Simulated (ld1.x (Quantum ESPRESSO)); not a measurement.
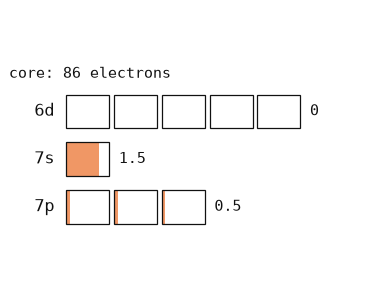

Fig. 1: The valence shells of the reference configuration: a box for each of the 2l + 1 orbitals, shaded by the share of the shell that is filled, with the electron count at the right. The shells are those of the unaltered input.

## Run report: Ra, pseudopotential generation

System: radium (Ra, Z = 88), core [Rn], reference valence 6d0 7s1.5 7p0.5, valence charge 2. (This line and the method describe the unaltered input from which the odd one was made.)
Method: TM potential, LDA (PZ), scalar-relativistic, made with ld1.x (Quantum ESPRESSO) 7.5.

Input:
```
 &input
   title='Ra', zed=88., rel=1, dft='PZ', iswitch=3,
   config='[Kr] 6d0 7s1.5 7p0.5',
   nld=3, rlderiv=4.55, eminld=-2.0, emaxld=5.0, deld=0.02
 /
 &inputp
   pseudotype=2, tm=.true., lloc=-2, rcloc=3.70,
   nlcc=.true., rcore=1.80,
   file_pseudopw='Ra.UPF', file_wfcaegen='ae.wfc', file_wfcncgen='nc.wfc', file_beta='beta', file_chi='chi'
 /
3
7S  1  0   1.50   0.00  4.20  4.20  0.0
7P  2  1   0.50   0.00  3.65  3.65  0.0
6D  3  2   0.00   0.00  4.20  4.20  0.0
 &test
   configts(1)='6d0 7s1.5 7p0.5'
 /
```

Hardware: 1 CPU thread, shared host.

Run as:
```bash
ld1.x < Ra.in > Ra.out
```

Output:
```
     Program LD1 v.7.5
     --------------------------- All-electron run ----------------------------

     Ra
     scalar relativistic calculation

     atomic number is 88.00
     dft =PZ   lsd =0 sic =0 latt =0  beta=0.20 tr2=1.0E-14
     Exchange-correlation= PZ
                           (   1   1   0   0   0   0   0)
     mesh =1287 r(mesh) =  99.25211 a.u. xmin = -7.00 dx = 0.01250
     1 Ry =  13.60569312 eV, c = 137.03599908

     n l     nl                  e(Ry)          e(Ha)          e(eV)
     1 0     1S 1( 2.00)     -7856.5010     -3928.2505   -106893.1412
     2 0     2S 1( 2.00)     -1607.2288      -803.6144    -21867.4624
     2 1     2P 1( 6.00)     -1385.7867      -692.8934    -18854.5890
     3 0     3S 1( 2.00)      -541.1076      -270.5538     -7362.1436
     3 1     3P 1( 6.00)      -478.4644      -239.2322     -6509.8399
     4 0     4S 1( 2.00)      -253.7490      -126.8745     -3452.4314
     4 1     4P 1( 6.00)      -230.5014      -115.2507     -3136.1316
     3 2     3D 1(10.00)      -422.5213      -211.2606     -5748.6949
     6 2     6D 1( 0.00)       -83.2094       -41.6047     -1132.1211
     7 0     7S 1( 1.50)       -66.6109       -33.3055      -906.2877
     7 1     7P 1( 0.50)       -63.1610       -31.5805      -859.3494

     final scf error:  4.9E-15 reached in  17 iterations

     Etot =  -46025.559961 Ry,  -23012.779980 Ha, -626209.644641 eV

     Ekin =   53840.665678 Ry,   26920.332839 Ha,  732539.574757 eV
     Encl = -108030.684801 Ry,  -54015.342400 Ha,-1469832.345265 eV
     Eh   =    8788.825045 Ry,    4394.412523 Ha,  119578.056476 eV
     Exc  =    -624.365884 Ry,    -312.182942 Ha,   -8494.930609 eV

     normalization and overlap integrals

     s(1S/1S) =  1.000000  <r> =   0.0146  <r2> =    0.0003  r(max) =   0.0087
     s(2S/2S) =  1.000000  <r> =   0.0611  <r2> =    0.0044  r(max) =   0.0516
     s(2P/2P) =  1.000000  <r> =   0.0563  <r2> =    0.0039  r(max) =   0.0438
     s(3S/3S) =  1.000000  <r> =   0.1558  <r2> =    0.0278  r(max) =   0.1455
     s(3P/3P) =  1.000000  <r> =   0.1584  <r2> =    0.0291  r(max) =   0.1455
     s(4S/4S) =  1.000000  <r> =   0.3118  <r2> =    0.1094  r(max) =   0.3081
     s(4P/4P) =  1.000000  <r> =   0.3244  <r2> =    0.1191  r(max) =   0.3199
     s(3D/3D) =  1.000000  <r> =   0.1431  <r2> =    0.0238  r(max) =   0.1192
     s(6D/6D) =  1.000000  <r> =   0.8614  <r2> =    0.8356  r(max) =   0.9256
     s(7S/7S) =  1.000000  <r> =   1.1450  <r2> =    1.4602  r(max) =   1.2494
     s(7P/7P) =  1.000000  <r> =   1.1861  <r2> =    1.5714  r(max) =   1.3135

     ------------------------ End of All-electron run ------------------------

     --------------------- Generating NC pseudopotential ---------------------

      Generating local potential from pseudized AE potential:
      Matching radius rcloc =   3.7000
      Enforcing V''(0)=0 (lloc=-2)

      Local pseudo, rcloc= 3.661 Estimated cut-off energy=     2.11 Ry

      Computing core charge for nlcc:

       r > 1.82 : true rho core
       r < 1.82 : rho core = a sin(br)/r    a=   0.00  b=   1.68

      Integrated core pseudo-charge :   0.00

      Wfc   7S  rcut= 4.148  Using Troullier-Martins method

      Wfc   7P  rcut= 3.661  Using Troullier-Martins method

      Wfc   6D  rcut= 4.148  Using Troullier-Martins method

       Warning: n=1, l=0 expected 0 nodes, found 1
       Setting wfc to zero for this iteration
       (This warning will only be printed once per wavefunction)

       Warning: n=2, l=1 expected 0 nodes, found 1
       Setting wfc to zero for this iteration
       (This warning will only be printed once per wavefunction)

     ------------------- End of pseudopotential generation -------------------

     --------------------------- All-electron run ----------------------------

     Ra
     scalar relativistic calculation

     atomic number is 88.00
     dft =PZ   lsd =0 sic =0 latt =0  beta=0.20 tr2=1.0E-14
     Exchange-correlation= PZ
                           (   1   1   0   0   0   0   0)
     mesh =1287 r(mesh) =  99.25211 a.u. xmin = -7.00 dx = 0.01250
     1 Ry =  13.60569312 eV, c = 137.03599908

     n l     nl                  e(Ry)          e(Ha)          e(eV)
     1 0     1S 1( 2.00)     -7856.5010     -3928.2505   -106893.1412
     2 0     2S 1( 2.00)     -1607.2288      -803.6144    -21867.4624
     2 1     2P 1( 6.00)     -1385.7867      -692.8934    -18854.5890
     3 0     3S 1( 2.00)      -541.1076      -270.5538     -7362.1436
     3 1     3P 1( 6.00)      -478.4644      -239.2322     -6509.8399
     4 0     4S 1( 2.00)      -253.7490      -126.8745     -3452.4314
     4 1     4P 1( 6.00)      -230.5014      -115.2507     -3136.1316
     3 2     3D 1(10.00)      -422.5213      -211.2606     -5748.6949
     6 2     6D 1( 0.00)       -83.2094       -41.6047     -1132.1211
     7 0     7S 1( 1.50)       -66.6109       -33.3055      -906.2877
     7 1     7P 1( 0.50)       -63.1610       -31.5805      -859.3494

     final scf error:  4.9E-15 reached in  17 iterations

     Etot =  -46025.559961 Ry,  -23012.779980 Ha, -626209.644641 eV

     Ekin =   53840.665678 Ry,   26920.332839 Ha,  732539.574757 eV
     Encl = -108030.684801 Ry,  -54015.342400 Ha,-1469832.345265 eV
     Eh   =    8788.825045 Ry,    4394.412523 Ha,  119578.056476 eV
     Exc  =    -624.365884 Ry,    -312.182942 Ha,   -8494.930609 eV

     normalization and overlap integrals

     s(1S/1S) =  1.000000  <r> =   0.0146  <r2> =    0.0003  r(max) =   0.0087
     s(2S/2S) =  1.000000  <r> =   0.0611  <r2> =    0.0044  r(max) =   0.0516
     s(2P/2P) =  1.000000  <r> =   0.0563  <r2> =    0.0039  r(max) =   0.0438
     s(3S/3S) =  1.000000  <r> =   0.1558  <r2> =    0.0278  r(max) =   0.1455
     s(3P/3P) =  1.000000  <r> =   0.1584  <r2> =    0.0291  r(max) =   0.1455
     s(4S/4S) =  1.000000  <r> =   0.3118  <r2> =    0.1094  r(max) =   0.3081
     s(4P/4P) =  1.000000  <r> =   0.3244  <r2> =    0.1191  r(max) =   0.3199
     s(3D/3D) =  1.000000  <r> =   0.1431  <r2> =    0.0238  r(max) =   0.1192
     s(6D/6D) =  1.000000  <r> =   0.8614  <r2> =    0.8356  r(max) =   0.9256
     s(7S/7S) =  1.000000  <r> =   1.1450  <r2> =    1.4602  r(max) =   1.2494
     s(7P/7P) =  1.000000  <r> =   1.1861  <r2> =    1.5714  r(max) =   1.3135

     ------------------------ End of All-electron run ------------------------

     Computing logarithmic derivative in   4.55594
     Message from routine run_pseudo:
     Warning: convergence not achieved

       Warning: n=3, l=2 expected 0 nodes, found 1
       Setting wfc to zero for this iteration
       (This warning will only be printed once per wavefunction)

     Computing logarithmic derivative in   4.55594
     Computing the partial wave expansion
     R is outside the sphere for l=    0 j= 0.00
     R is outside the sphere for l=    1 j= 0.00
     R is outside the sphere for l=    2 j= 0.00

     ---------------------- Testing the pseudopotential ----------------------

     Ra
     scalar relativistic calculation

     atomic number is 88.00   valence charge is 52.00
     dft =PZ   lsd =0 sic =0 latt =0  beta=0.20 tr2=1.0E-14
     mesh =1287 r(mesh) =  99.25211 xmin = -7.00 dx = 0.01250

     n l     nl             e AE (Ry)        e PS (Ry)    De AE-PS (Ry)
     3 2     6D   1( 0.00)      -83.20937      -83.20937        0.00000
     1 0     7S   1( 1.50)      -66.61092      -69.21014        2.59923  !
     2 1     7P   1( 0.50)      -63.16102      -65.54109        2.38007  !

     eps = 2.9E-04  iter =201

     Etot =  -46025.559961 Ry,  -23012.779980 Ha, -626209.644641 eV
     Etotps =  -136.713098 Ry,     -68.356549 Ha,   -1860.076454 eV

     Ekin =    -101.249898 Ry,     -50.624949 Ha,   -1377.575043 eV
     Encl =     -22.402376 Ry,     -11.201188 Ha,    -304.799848 eV
     Ehrt =       0.213401 Ry,       0.106700 Ha,       2.903466 eV
     Ecxc =      -0.283420 Ry,      -0.141710 Ha,      -3.856129 eV
     (Ecc =       0.000000 Ry,       0.000000 Ha,       0.000000 eV)
     Epseu=     -12.990805 Ry,      -6.495402 Ha,    -176.748899 eV

     ---------------------- End of pseudopotential test ----------------------
```

What the run reported:

```tsv
quantity	value
outcome	not converged
wall time	2.2 s
```

Diagnosis:

This input holds a deliberate fault: core typed as [Kr] in place of [Rn]. The pseudo-atom did not reach self-consistency.
